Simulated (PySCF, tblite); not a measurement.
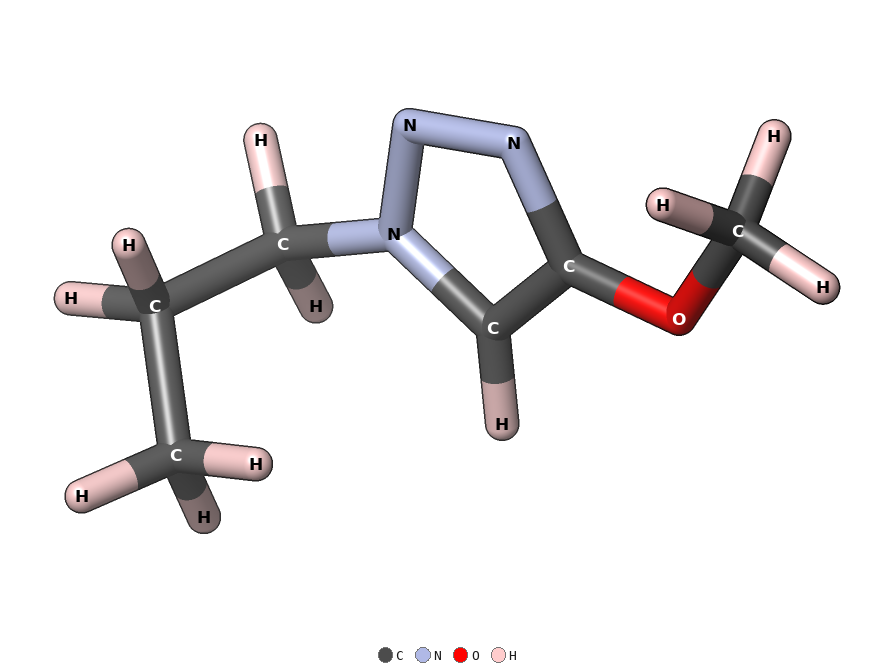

The picture shows a molecular structure as a stick model. Every bond is drawn as one stick, whatever its order.

Computed geometry: GFN2-xTB optimisation. A GFN2-xTB frequency run at this geometry shows a minimum.

> Give the formula.

C6H11N3O, 21 atoms: 6 carbon, 11 hydrogen, 3 nitrogen and 1 oxygen.

> Give the symmetry (Schoenflies symbol).

C1.

> Name some functional groups or characteristic bonds that it holds.

Among them: ether.

> How many bonds of each kind are drawn?

11 C–H, 3 C–C, 3 C–N, 2 C–O, 2 N–N.

More results for the same structure follow; atom numbers are the same in all pictures, views and colours differ.

## Dipole moment

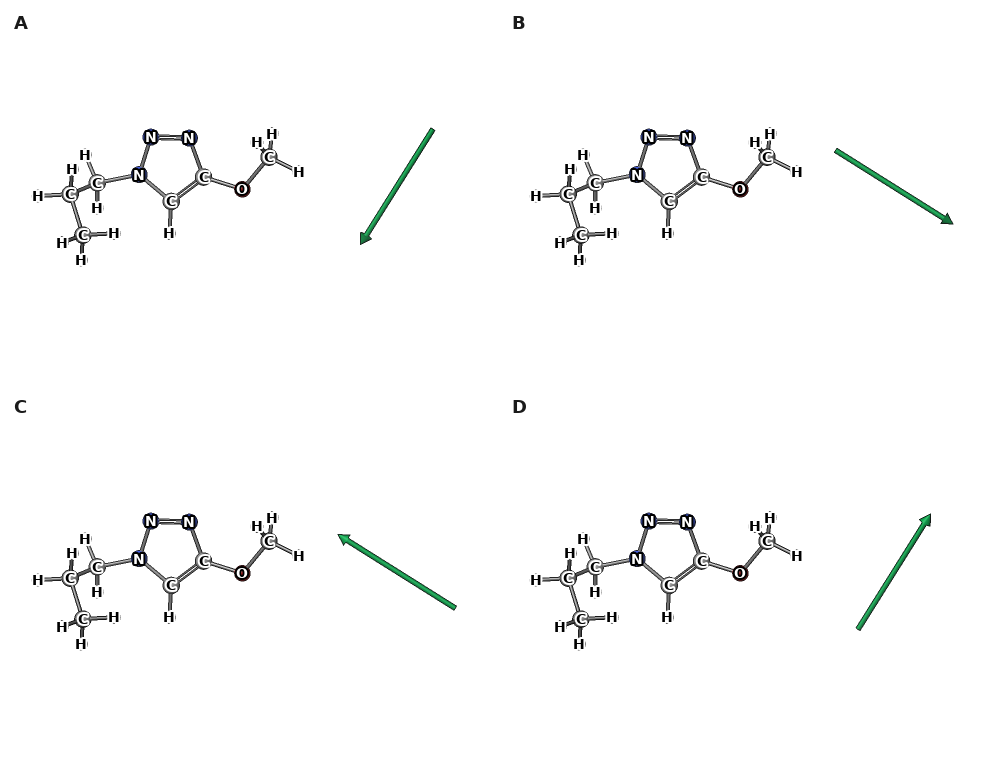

The same molecule four times, each with an arrow. A GFN2-xTB frequency run at this geometry shows a minimum. Method: PBE0/pcSseg-1, gas phase (PySCF 2.14.0).

> Which arrow points along the dipole moment, from the negative to the positive end?

A. The dipole moment is 3.05 D.

## Quadrupole coupling

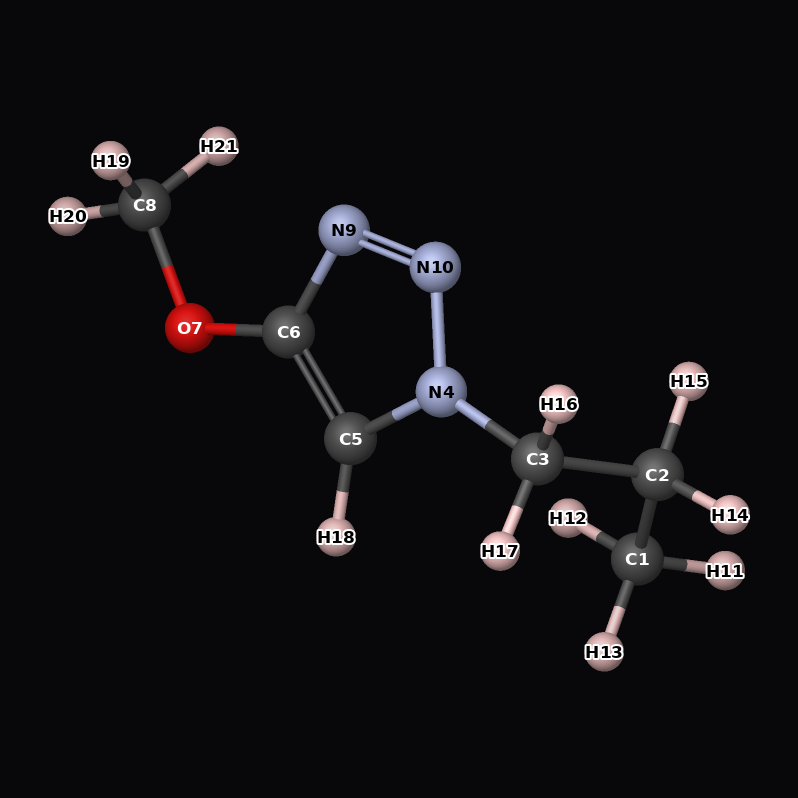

A GFN2-xTB frequency run at this geometry shows a minimum. Electric field gradients from the ground-state density, PBE0/pcSseg-1 (PySCF 2.14.0), non-relativistic apart from any core potentials.

Give the largest field-gradient component, the quadrupole coupling constant and the asymmetry for 14N at N4 (Q = 20.44 mb), 17O at O7 (Q = −25.6 mb), 14N at N9 (Q = 20.44 mb), 14N at N10 (Q = 20.44 mb).

```json
{"atom": "N4", "V_zz (a.u.)": "−0.557", "e²qQ/h (MHz)": "−2.68", "η": "0.40"}
{"atom": "O7", "V_zz (a.u.)": "1.936", "e²qQ/h (MHz)": "−11.65", "η": "0.80"}
{"atom": "N9", "V_zz (a.u.)": "−0.988", "e²qQ/h (MHz)": "−4.75", "η": "0.32"}
{"atom": "N10", "V_zz (a.u.)": "−0.974", "e²qQ/h (MHz)": "−4.68", "η": "0.75"}
```

## NMR shielding

The questions are on isotropic NMR shieldings of the C atoms. A GFN2-xTB frequency run at this geometry shows a minimum. Method: GIAO PBE0/pcSseg-1 NMR shielding, non-relativistic, gas phase (PySCF 2.14.0).

> Which C atom is the most shielded (lowest chemical shift)?

C1 (172.6 ppm).

> Which C atom is the least shielded (highest chemical shift)?

C6 (18.8 ppm).

> How wide is the range of C shifts?

153.8 ppm.

List the isotropic NMR shieldings of the C atoms.

| atom | σ (ppm) |
| --- | --- |
| C1 | 172.6 |
| C2 | 157.7 |
| C3 | 133.0 |
| C5 | 73.8 |
| C6 | 18.8 |
| C8 | 129.3 |

Wall-clock with 21 atoms in the input: PBE0/pcSseg-1 NMR shielding in PySCF, 51 s, on one thread of Arm Neoverse V2. Time covers all that its run computed. The hosts were shared with other jobs, which can slow a run.
